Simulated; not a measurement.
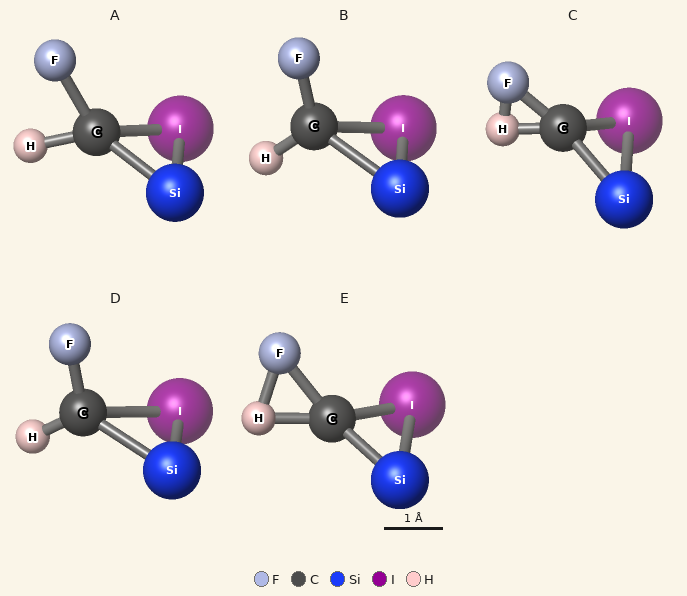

5 geometries from one relaxation of CHFISi (charge +1), in shuffled order. Style: ball-and-stick. Shown from a free direction.



Method: RKS PBE-D4/def2-SVP. Set-up: force threshold 0.03 eV/Å; at most 250 steps.

**Put them in the order of the run, from the start to the converged end.**

C, E, A, B, D. They are steps 0, 2, 4, 6, 12, at +161.6 kcal/mol, +79.8 kcal/mol, +36.8 kcal/mol, +5.56 kcal/mol relative to the last. The energy falls by 161.6 kcal/mol in 11 accepted moves (12 points after the start). The largest force component goes from 15 to 0.027 eV/Å. The line search rejected the trial step at point 8 of the run, counted from 0. The F atom moves most after the best rigid fit: 0.63 Å. By element the largest moves are F 0.63 Å, H 0.59 Å, C 0.39 Å, Si 0.28 Å, I 0.21 Å. Some distances before and after: F–H 0.874 → 2.022 Å, I–Si 2.902 → 2.542 Å, C–I 2.079 → 2.401 Å, C–Si 1.845 → 1.954 Å. Bonds break, among them: F–H (0.87 → 2.02 Å). Bond angles that change, for instance: F–C–H 43.3° → 112.6°, Si–C–I 95.2° → 70.6°, F–C–Si 143.8° → 119.6°.

Cost: the run behind this (5 atoms in its input) took 19 s of wall time on 2 threads of Arm Neoverse V2. The command was `dft run in.yaml --threads 2 --pin off --events-out ev --progress --plain --max-ram 4352MiB`. The host was shared with other jobs. The program was a development build.
